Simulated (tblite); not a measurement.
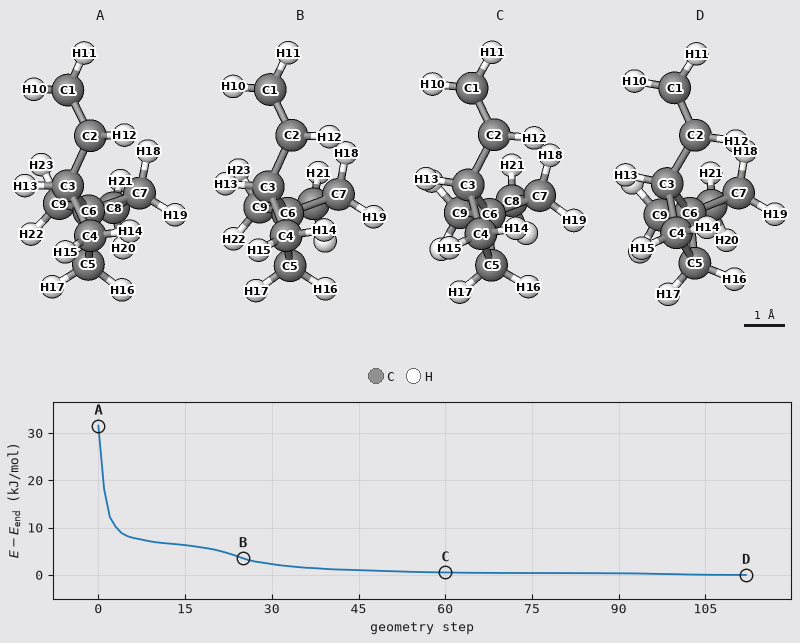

Frames of a relaxation of C₉H₁₄, marked on the history of the run. A ball-and-stick model, seen from a free direction.

Level of theory: GFN2-xTB geometry optimisation, gas phase in tblite 0.8.0. 

Question: Describe the path.

Answer: The energy falls by 31.6 kJ/mol in 112 geometry steps. H14 moves most after the best rigid fit: 0.70 Å. Largest moves by element: H 0.70 Å, C 0.36 Å. Some distances before and after: C3–C4 1.579 → 1.544 Å, C1–C2 1.354 → 1.321 Å, C5–C6 1.508 → 1.535 Å, C6–C9 1.511 → 1.535 Å. Among the angles between lasting bonds that change: C3–C2–H12 120.7° → 115.3°, C1–C2–C3 119.5° → 124.5°, C4–C3–C6 85.6° → 89.2°. Groups turn about C2–C3 by about 30°. From step 0 to 25: H atoms move most (0.25 Å), energy −28.1 kJ/mol. From step 25 to 60: H atoms move most (0.33 Å), energy −3.00 kJ/mol. From step 60 to 112: H atoms move most (0.26 Å), energy −0.53 kJ/mol.

The GFN2-xTB geometry optimisation behind this (23 atoms in its input) took 1.3 s (wall time) on one thread of Arm Neoverse N1, with a peak memory of 0.18 GiB. The host was shared with other jobs, which can slow a run.
